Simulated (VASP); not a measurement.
# CoSi: structure and properties in VASP, part 9 of 12

Wanted: the relaxed cell of CoSi and its properties. The start is a computed cell from the Materials Project.

VASP 6.6.1; PBE with D3(BJ), DFT+U (Co d 3 eV), spin-polarised from a ferromagnetic start; plane waves and PAW (Co, Si).

Still holding for the runs below: A U on the itinerant d states of such a compound is hard to justify; it moves the bands at the Fermi level.

So far. Step 6 (Density of states (PBE + D3(BJ) + U)): The finer mesh and the other smearing move the Fermi level by -0.04 eV from the 6×6×6 run, a small shift, which tests the Fermi level alone. Of the states within 0.3 eV of the Fermi level, the largest shares in the PAW spheres are Co d 83 %. The rest lies in smaller channels or between the spheres. Step 7 (Vibrations at Γ (PBE + D3(BJ) + U)): The three acoustic modes lie within 0.1 cm⁻¹ of zero, and all others are real.

## (9) Volume scan with PBE + D3(BJ) + U

An equation of state needs energies on both sides of the minimum, all on one mesh and cutoff.

INCAR reads:

```
SYSTEM = CoSi
PREC = Accurate
ENCUT = 400
EDIFF = 1E-06
NELM = 100
ISMEAR = 0
SIGMA = 0.05
LREAL = .FALSE.
ALGO = Normal
GGA = PE
IVDW = 12
NBANDS = 43
ISPIN = 2
MAGMOM = 2 2 2 2 0 0 0 0
LDAU = .TRUE.
LDAUTYPE = 2
LDAUL = 2 -1
LDAUU = 3 0
LDAUJ = 0 0
LDAUPRINT = 1
LASPH = .TRUE.
LMAXMIX = 4
LORBIT = 11
LWAVE = .FALSE.
LCHARG = .FALSE.
KPAR = 4
ISIF = 2
```

POSCAR reads:

```
CoSi
1.0
    4.2468816036      0.0000000000      0.0000000000
    0.0000000000      4.2468816036      0.0000000000
    0.0000000000      0.0000000000      4.2468816036
Co Si
4 4
Direct
    0.8542424464      0.6457575536      0.3542424464
    0.6457575536      0.3542424464      0.8542424464
    0.3542424464      0.8542424464      0.6457575536
    0.1457575536      0.1457575536      0.1457575536
    0.1565623114      0.3434376886      0.6565623114
    0.3434376886      0.6565623114      0.1565623114
    0.6565623114      0.1565623114      0.3434376886
    0.8434376886      0.8434376886      0.8434376886
```

KPOINTS reads:

```
Automatic mesh
0
Gamma
6 6 6
0 0 0
```

The projector-augmented-wave data sets are Co and Si (PBE family, release 64).

Command:

```sh
$ mpirun -np 4 vasp_std
```

Log:

```text
[... set-up lines as in an earlier step ...]
 entering main loop
       N       E                     dE             d eps       ncg     rms          rms(c)
DAV:   1     0.341933664535E+03    0.34193E+03   -0.17842E+04  4128   0.118E+03
DAV:   2    -0.162580806383E+02   -0.35819E+03   -0.33184E+03  4140   0.293E+02
DAV:   3    -0.450377914246E+02   -0.28780E+02   -0.27141E+02  4685   0.989E+01
DAV:   4    -0.458424349433E+02   -0.80464E+00   -0.80010E+00  4841   0.163E+01
DAV:   5    -0.458672320921E+02   -0.24797E-01   -0.24787E-01  5200   0.257E+00    0.343E+01
DAV:   6    -0.494393392483E+02   -0.35721E+01   -0.40686E+01  4934   0.974E+01    0.210E+01
DAV:   7    -0.433488516405E+02    0.60905E+01   -0.22947E+01  4776   0.747E+01    0.980E+00
DAV:   8    -0.434455961074E+02   -0.96744E-01   -0.15691E+00  6069   0.933E+00    0.383E+00
DAV:   9    -0.434365151745E+02    0.90809E-02   -0.19825E-01  5332   0.421E+00    0.125E+00
DAV:  10    -0.434387073712E+02   -0.21922E-02   -0.22441E-02  5134   0.125E+00    0.562E-01
DAV:  11    -0.434395025603E+02   -0.79519E-03   -0.35705E-03  5319   0.562E-01    0.193E-01
DAV:  12    -0.434397564906E+02   -0.25393E-03   -0.81533E-04  4793   0.244E-01    0.979E-02
DAV:  13    -0.434397654804E+02   -0.89897E-05   -0.50851E-05  5313   0.504E-02    0.461E-02
DAV:  14    -0.434397582479E+02    0.72325E-05   -0.89884E-06  4703   0.219E-02    0.141E-02
DAV:  15    -0.434397559577E+02    0.22902E-05   -0.26211E-06  3061   0.169E-02    0.449E-03
DAV:  16    -0.434397561173E+02   -0.15955E-06   -0.91157E-07  2340   0.904E-03
   1 F= -.47927297E+02 E0= -.47926638E+02  d E =-.131725E-02  mag=    -0.0001
```

It took 61 s on 4 MPI ranks of AMD EPYC 7R43, shared host; peak memory 0.78 GiB; 3.8 min of CPU time.

OUTCAR, selected parts (step 9):

```text
   ENCUT  =  400.0 eV  29.40 Ry    5.42 a.u.   6.93  6.93  6.93*2*pi/ulx,y,z

   NELECT =      52.0000    total number of electrons

atom =   1  type =  1  l = 2

 onsite density matrix

spin component  1

  0.7748  0.0153 -0.0103 -0.0153  0.0041
  0.0153  0.7748  0.0016 -0.0153 -0.0110
 -0.0103  0.0016  0.8084 -0.0087  0.0000
 -0.0153 -0.0153 -0.0087  0.7748 -0.0069
  0.0041 -0.0110  0.0000 -0.0069  0.8084

spin component  2

  0.7748  0.0153 -0.0103 -0.0153  0.0041
  0.0153  0.7748  0.0016 -0.0153 -0.0109
 -0.0103  0.0016  0.8084 -0.0087  0.0000
 -0.0153 -0.0153 -0.0087  0.7748 -0.0069
  0.0041 -0.0109  0.0000 -0.0069  0.8084

 occupancies and eigenvectors

  o =  0.7560  v =  0.6303  0.0980  0.2414  0.7283  0.0672  0.0000  0.0000  0.0000  0.0000  0.0000      0.0000  0.0000  0.0000  0.0000  0.0000  0.0000  0.0000  0.0000  0.0000  0.0000
  o =  0.7560  v = -0.4770  0.7844 -0.0672  0.3073  0.2414  0.0000  0.0000  0.0000  0.0000  0.0000      0.0000  0.0000  0.0000  0.0000  0.0000  0.0000  0.0000  0.0000  0.0000  0.0000
  o =  0.7560  v =  0.0000  0.0000  0.0000  0.0000  0.0000  0.6030  0.1412  0.2371  0.7442  0.0804      0.0000  0.0000  0.0000  0.0000  0.0000  0.0000  0.0000  0.0000  0.0000  0.0000
  o =  0.7560  v =  0.0000  0.0000  0.0000  0.0000  0.0000 -0.5112  0.7778 -0.0804  0.2666  0.2371      0.0000  0.0000  0.0000  0.0000  0.0000  0.0000  0.0000  0.0000  0.0000  0.0000
  o =  0.8053  v =  0.0000  0.0000  0.0000  0.0000  0.0000  0.5774  0.5774 -0.0000 -0.5774 -0.0000      0.0000  0.0000  0.0000  0.0000  0.0000  0.0000  0.0000  0.0000  0.0000  0.0000
  o =  0.8053  v = -0.5774 -0.5774  0.0000  0.5774 -0.0000  0.0000  0.0000  0.0000  0.0000  0.0000      0.0000  0.0000  0.0000  0.0000  0.0000  0.0000  0.0000  0.0000  0.0000  0.0000
  o =  0.8119  v =  0.0000  0.0000  0.0000  0.0000  0.0000  0.0000 -0.1771  0.3557 -0.1771  0.9004      0.0000  0.0000  0.0000  0.0000  0.0000  0.0000  0.0000  0.0000  0.0000  0.0000
  o =  0.8119  v =  0.0000  0.0000  0.0000  0.0000  0.0000 -0.2045  0.1022  0.9004 -0.1022 -0.3557      0.0000  0.0000  0.0000  0.0000  0.0000  0.0000  0.0000  0.0000  0.0000  0.0000
  o =  0.8119  v = -0.0335  0.1915 -0.2038  0.1580 -0.9464  0.0000  0.0000  0.0000  0.0000  0.0000      0.0000  0.0000  0.0000  0.0000  0.0000  0.0000  0.0000  0.0000  0.0000  0.0000
  o =  0.8119  v =  0.2018 -0.0719 -0.9464  0.1299  0.2038  0.0000  0.0000  0.0000  0.0000  0.0000      0.0000  0.0000  0.0000  0.0000  0.0000  0.0000  0.0000  0.0000  0.0000  0.0000

atom =   2  type =  1  l = 2

 onsite density matrix

spin component  1

  0.7748 -0.0153 -0.0103  0.0153  0.0041
 -0.0153  0.7748 -0.0016 -0.0153  0.0110
 -0.0103 -0.0016  0.8084  0.0087  0.0000
  0.0153 -0.0153  0.0087  0.7748  0.0069
  0.0041  0.0110  0.0000  0.0069  0.8084

spin component  2

  0.7748 -0.0153 -0.0103  0.0153  0.0041
 -0.0153  0.7748 -0.0016 -0.0153  0.0109
 -0.0103 -0.0016  0.8084  0.0087  0.0000
  0.0153 -0.0153  0.0087  0.7748  0.0069
  0.0041  0.0109  0.0000  0.0069  0.8084

 occupancies and eigenvectors

  o =  0.7560  v = -0.1982 -0.7618  0.0307 -0.5636  0.2486  0.0000  0.0000  0.0000  0.0000  0.0000      0.0000  0.0000  0.0000  0.0000  0.0000  0.0000  0.0000  0.0000  0.0000  0.0000
  o =  0.7560  v =  0.7652  0.2110  0.2486 -0.5542 -0.0307  0.0000  0.0000  0.0000  0.0000  0.0000      0.0000  0.0000  0.0000  0.0000  0.0000  0.0000  0.0000  0.0000  0.0000  0.0000
  o =  0.7560  v =  0.0000  0.0000  0.0000  0.0000  0.0000  0.0530 -0.6565  0.1074 -0.7095  0.2262      0.0000  0.0000  0.0000  0.0000  0.0000  0.0000  0.0000  0.0000  0.0000  0.0000
  o =  0.7560  v =  0.0000  0.0000  0.0000  0.0000  0.0000  0.7887  0.4402  0.2262 -0.3485 -0.1074      0.0000  0.0000  0.0000  0.0000  0.0000  0.0000  0.0000  0.0000  0.0000  0.0000
  o =  0.8053  v =  0.0000  0.0000  0.0000  0.0000  0.0000 -0.5774  0.5774 -0.0000 -0.5774  0.0000      0.0000  0.0000  0.0000  0.0000  0.0000  0.0000  0.0000  0.0000  0.0000  0.0000
[...]
o =  0.7560  v =  0.2864  0.4948 -0.1703 -0.7812 -0.1838  0.0000  0.0000  0.0000  0.0000  0.0000      0.0000  0.0000  0.0000  0.0000  0.0000  0.0000  0.0000  0.0000  0.0000  0.0000
  o =  0.7560  v =  0.7367 -0.6164 -0.1838 -0.1203  0.1703  0.0000  0.0000  0.0000  0.0000  0.0000      0.0000  0.0000  0.0000  0.0000  0.0000  0.0000  0.0000  0.0000  0.0000  0.0000
  o =  0.7560  v =  0.0000  0.0000  0.0000  0.0000  0.0000  0.4422  0.3463 -0.2066 -0.7885 -0.1416      0.0000  0.0000  0.0000  0.0000  0.0000  0.0000  0.0000  0.0000  0.0000  0.0000
  o =  0.7560  v =  0.0000  0.0000  0.0000  0.0000  0.0000  0.6552 -0.7106 -0.1416  0.0553  0.2066      0.0000  0.0000  0.0000  0.0000  0.0000  0.0000  0.0000  0.0000  0.0000  0.0000
  o =  0.8053  v =  0.0000  0.0000  0.0000  0.0000  0.0000  0.5774  0.5774 -0.0000  0.5774 -0.0000      0.0000  0.0000  0.0000  0.0000  0.0000  0.0000  0.0000  0.0000  0.0000  0.0000
  o =  0.8053  v =  0.5774  0.5774  0.0000  0.5774 -0.0000  0.0000  0.0000  0.0000  0.0000  0.0000      0.0000  0.0000  0.0000  0.0000  0.0000  0.0000  0.0000  0.0000  0.0000  0.0000
  o =  0.8119  v =  0.0000  0.0000  0.0000  0.0000  0.0000 -0.2045  0.1022 -0.9004  0.1022  0.3557      0.0000  0.0000  0.0000  0.0000  0.0000  0.0000  0.0000  0.0000  0.0000  0.0000
  o =  0.8119  v =  0.0000  0.0000  0.0000  0.0000  0.0000  0.0000  0.1771  0.3557 -0.1771  0.9004      0.0000  0.0000  0.0000  0.0000  0.0000  0.0000  0.0000  0.0000  0.0000  0.0000
  o =  0.8119  v =  0.0000  0.1772  0.3559 -0.1772  0.9003  0.0000  0.0000  0.0000  0.0000  0.0000      0.0000  0.0000  0.0000  0.0000  0.0000  0.0000  0.0000  0.0000  0.0000  0.0000
  o =  0.8119  v = -0.2046  0.1023 -0.9003  0.1023  0.3559  0.0000  0.0000  0.0000  0.0000  0.0000      0.0000  0.0000  0.0000  0.0000  0.0000  0.0000  0.0000  0.0000  0.0000  0.0000

 E-fermi :  13.8698

 spin component 1
 k-point     1 :       0.0000    0.0000    0.0000
  band No.  band energies     occupation
    ...
     23      12.7617      1.00000
     24      12.7617      1.00000
     25      13.8285      0.87861
     26      13.8285      0.87861
     27      13.8285      0.87861
     28      16.9987      0.00000
     29      16.9987      0.00000
     30      16.9987      0.00000
     31      17.3176      0.00000
     32      17.3176      0.00000
    ...

 k-point     2 :       0.1667    0.0000    0.0000
  band No.  band energies     occupation
    ...
     22      12.7043      1.00000
     23      12.7851      1.00000
     24      12.9623      1.00000
     25      13.5518      1.00000
     26      13.7397      0.99988
     27      14.3941      0.00000
     28      16.2744      0.00000
     29      16.3285      0.00000
     30      16.6219      0.00000
     31      16.8726      0.00000
    ...

 Edisp (eV)   -4.48754

  Total       8.63112     8.63112     8.63112     0.00000    -0.00000     0.00000
  in kB     180.53745   180.53745   180.53745     0.00000    -0.00000     0.00000
  external pressure =      180.54 kB  Pullay stress =        0.00 kB

 POSITION                                       TOTAL-FORCE (eV/Angst)
 -----------------------------------------------------------------------------------
      3.62787      2.74246      1.50443        -0.087322      0.087322     -0.087322
      2.74246      1.50443      3.62787         0.087322     -0.087322     -0.087322
      1.50443      3.62787      2.74246        -0.087322     -0.087322      0.087322
      0.61902      0.61902      0.61902         0.087322      0.087322      0.087322
      0.66490      1.45854      2.78834        -0.047158      0.047158     -0.047158
      1.45854      2.78834      0.66490         0.047158     -0.047158     -0.047158
      2.78834      0.66490      1.45854        -0.047158     -0.047158      0.047158
      3.58198      3.58198      3.58198         0.047158      0.047158      0.047158
 -----------------------------------------------------------------------------------
    total drift:                                0.000000      0.000000     -0.000000

  FREE ENERGIE OF THE ION-ELECTRON SYSTEM (eV)
  ---------------------------------------------------
  free  energy   TOTEN  =       -47.9272968261 eV

  energy  without entropy=      -47.9259795764  energy(sigma->0) =      -47.92663820

 magnetization (x)
# of ion       s       p       d       tot
------------------------------------------
    1        0.000   0.000  -0.000  -0.000
    2        0.000   0.000  -0.000  -0.000
    3        0.000   0.000  -0.000  -0.000
    4        0.000   0.000  -0.000  -0.000
    5        0.000   0.000   0.000   0.000
    6        0.000   0.000   0.000   0.000
    7        0.000   0.000   0.000   0.000
    8        0.000   0.000   0.000   0.000
--------------------------------------------------
tot          0.000   0.000  -0.000  -0.000

[... 5 parts as in an earlier step ...]

[... 16 further parts left out ...]
```

The scan keeps the cell's shape and the fractional positions fixed.

This step gave:

| Item | Value |
| --- | --- |
| bands | 43 |
| irreducible k-points | 24 |
| free energy (TOTEN) | -47.93 eV |
| energy at zero smearing | -47.93 eV |
| Fermi energy | 13.87 eV |
| pressure | 18.05 GPa |

Force by atom:

```csv
atom,x (eV/Å),y (eV/Å),z (eV/Å),size
Co1,-0.087,0.087,-0.087,0.151
Co2,0.087,-0.087,-0.087,0.151
Co3,-0.087,-0.087,0.087,0.151
Co4,0.087,0.087,0.087,0.151
Si5,-0.047,0.047,-0.047,0.082
Si6,0.047,-0.047,-0.047,0.082
Si7,-0.047,-0.047,0.047,0.082
Si8,0.047,0.047,0.047,0.082
```

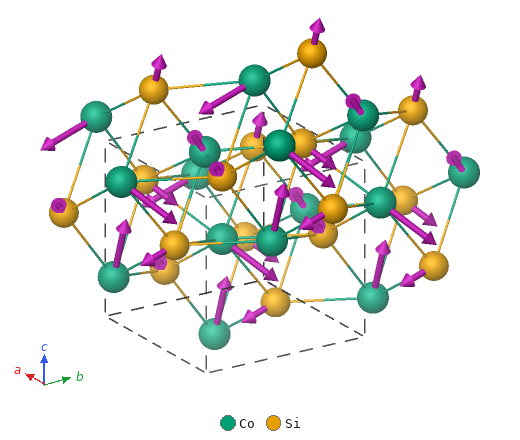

Force as arrows, the longest 0.151 eV/Å. 2×2×1 cells are drawn.

The pressure here is 18.05 GPa.

(Part 9 of 12 ends here.)

[Lines on the potential files, build, host, timing and source positions are cut from VASP's logs without a mark.]

[Logs are printed without paths, hosts, clocks, repeated set-up lines and the standing remarks that a program may print on its own settings, such as how far it seeks lower states.]

[Hosts, paths, dates, database ids (printed as entryN), source tags and the programs' standing remarks are cut or masked in the printed files.]

[A measured line is paired with the nearest computed mode of its activity, which favours agreement.]

[In band tables of VASP the shares of atoms and orbitals are scaled to a sum of 1 inside the atoms' spheres.]
